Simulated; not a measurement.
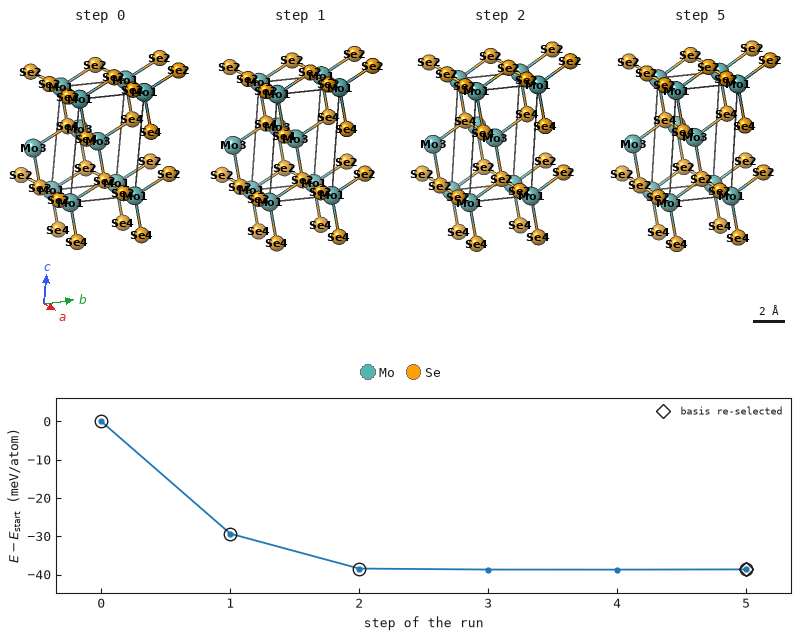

Frames of a relaxation of a crystal of MoSe (built on the zinc blende type), marked on the history of the run. Style: ball-and-stick. Shown: the reduced cell, slightly off an axis. Lengths and directions refer to the drawn axes.

Case: antiferromagnetic, doubled cell, propagation vector (0, 0, 1/2).

Computed with an electronic-structure code, DFT PBE+U, scalar-relativistic, plane waves, PAW.

The input:
```yaml
crystal:
  lattice:
    - [0.0, 3.1234514948, 3.1234514948]
    - [3.1234514948, 0.0, 3.1234514948]
    - [6.2469029895, 6.2469029895, 0.0]
  atoms:
    - { symbol: Mo, position: [1.0, 0.0, 0.0], spin: 2.0 }
    - { symbol: Se, position: [0.25, 0.25, 0.125] }
    - { symbol: Mo, position: [1.0, 0.0, 0.5], spin: -2.0 }
    - { symbol: Se, position: [0.25, 0.25, 0.625] }
basis:
  ecutwfc: 420
kpoints:
  mp_grid: { grid: [12, 12, 6] }
hamiltonian:
  xc: pbe
  hubbard: { sites: [{ species: Mo, l: d, u_eff: 4.38 }] }
scf:
  occupations: { method: gaussian, width: 0.1 }
output:
  forces: true
  stress: true
  eigenvalues: true
  populations: true
magnetization:
  spin_polarized: true
relax:
  adjacent_minimum: "off"
  f_tol: 0.01
  max_steps: 60
  cell: { stress_tol: 0.05 }
```

Command:
```bash
dft run input.yaml --threads 1 --pin off --max-ram 2560MiB --backend cpu --events-out ev --progress --plain --runs-dir out
```

### What happens along the run?

The largest moves relative to the cell, 0.040 Å, are those of Mo1, Se2, Mo3 and Se4. Se4 goes along [−1 −1 3]. By element the largest moves are Se 0.040 Å, Mo 0.040 Å. The drawn cell changes as follows: a = b 4.417 → 4.217 Å (−4.5 %), c 7.651 → 8.170 Å (+6.8 %), α 73.2° → 75.0°, β 73.2° → 75.0°; the volume changes by −1.5 %. Near-neighbour distances that change, for instance: Mo1–Se4 2.705 → 2.844 Å, Mo1–Se2 2.705 → 2.653 Å. Bond angles that change, for instance: Mo3–Se4–Mo3 109.5° → 105.2°, Se2–Mo1–Se2 109.5° → 105.2°, Se2–Mo1–Se4 109.5° → 113.4°. The space group (tolerance 0.01 Å) goes from F-43m (No. 216) to R3m (No. 160). Over 4 accepted moves (5 points after the start) the energy falls by 38.7 meV per atom. The largest force component goes from 0.25 to 0.00077 eV/Å. The pressure goes from −0.84 to 0.01 GPa. At 1 point the geometry stayed and the basis and grid were re-selected for the new cell (energy shift of 0.1 meV per atom at most each time). The run may lie on a higher electronic state than the lowest, so the end point isn't shown to be the ground-state structure. Energy changes below include the shifts from bases selected anew. From step 0 to 1: volume −3.0 %, energy −29.3 meV per atom. From step 1 to 2: Mo and Se atoms move most (0.05 Å), volume +1.0 %, energy −9.1 meV per atom. From step 2 to 5: volume +0.6 %, energy −0.2 meV per atom.

```
step  E − E(0), meV/atom  largest force component, eV/Å  pressure, GPa  volume, Å³/atom                      note
   0                0.00                         0.2490          -0.84           30.472                          
   1              -29.33                         0.1534           1.06           29.545                          
   2              -38.45                         0.0145           0.22           29.836                          
   3              -38.71                         0.0059          -0.05           30.054                          
   4              -38.72                         0.0007           0.00           30.024                          
   5              -38.67                         0.0008           0.01           30.024  same geometry, new basis
```

A run of the PBE+U cell relaxation behind this (4 atoms in its input) took 2.6 min on one thread of Intel Xeon 6975P-C (Granite Rapids), with a peak memory of 1.1 GiB. The host was shared, and the program was a development build.
